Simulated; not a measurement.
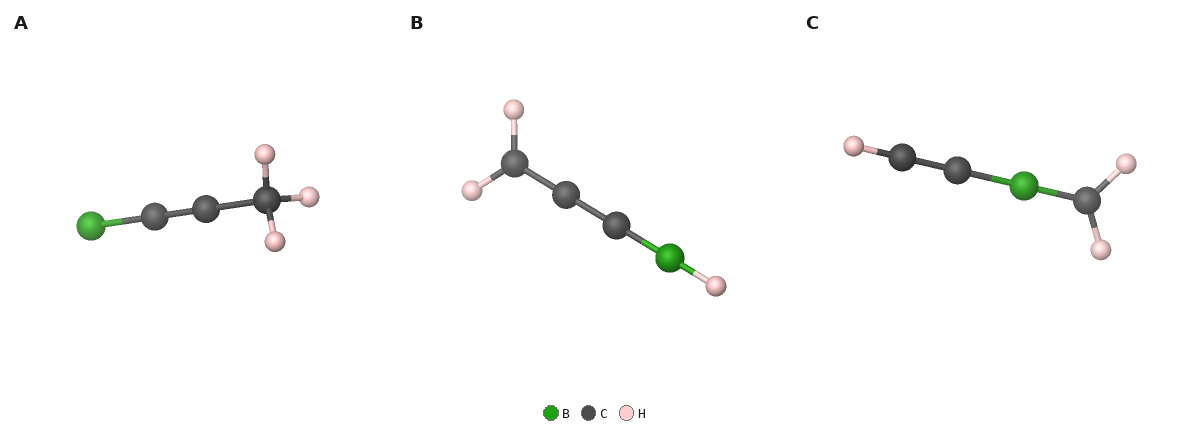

3 stationary structures of one formula. Geometries: PBE0-D4/def2-TZVP. Electronic energies: PBE0-D4/def2-TZVP, without zero-point energy. No frequency run is at hand to confirm each as a minimum. Each is one conformer, not always the lowest.

### Which structure is the most stable?

C is lowest; B lies 24.1 kJ/mol above it, A lies 156.0 kJ/mol above it.

Time and hardware: 3 timed runs behind this (PBE0-D4/def2-TZVP; inputs of 7 atoms) took 8.5 to 12 s of wall time each, on 2 threads of Arm Neoverse V2. The hosts were shared, so the times are rough. The program was a development build.
